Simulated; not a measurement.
# Br on Ta(110): the work function

The potential energy of an electron, averaged over planes parallel to the surface, for a clean slab of Ta(110) and one with Br on its upper face (PBE). Zero is each slab's Fermi level.

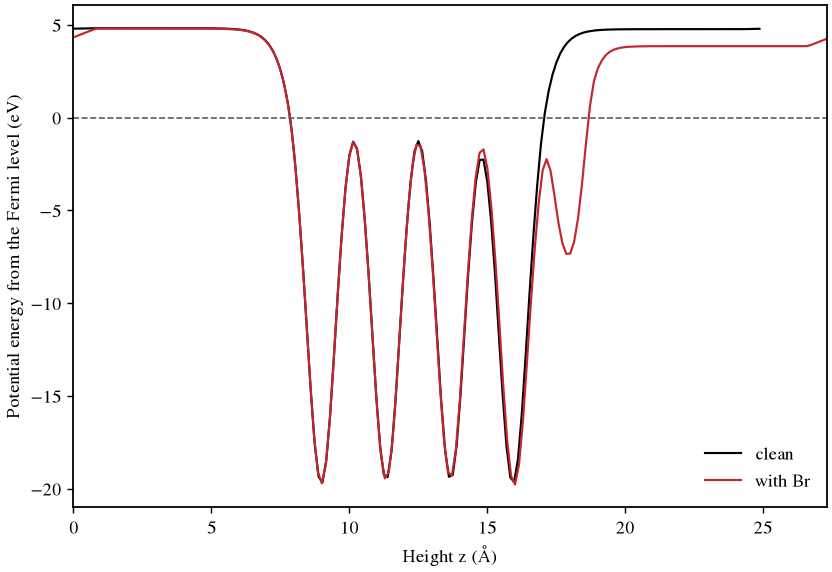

There is one Br atom to 15.5 Å² of surface. Br lowers the work function of the covered face from 4.77 to 3.85 eV; the bare lower face of the same slab stays at 4.80 eV. A drop means that the layer carries a dipole with its positive end outwards, of 0.08 e Å for each adsorbate. The slopes at the cell's edges are the counter-step of the dipole correction.

Unless a measurement is named, the values are calculated.

Measured cost of the runs behind these results (PBE, cutoff 420 eV), all on 4 threads of Arm Neoverse V1, shared host:

| run | formula | atoms | k-mesh | wall time |
| --- | --- | --- | --- | --- |
| relaxation of atoms | Ta | 4 | 12×12×1 | 20 s |
| relaxation of atoms and DOS | Ta8Br | 18 | 6×6×1 | 7.6 min |
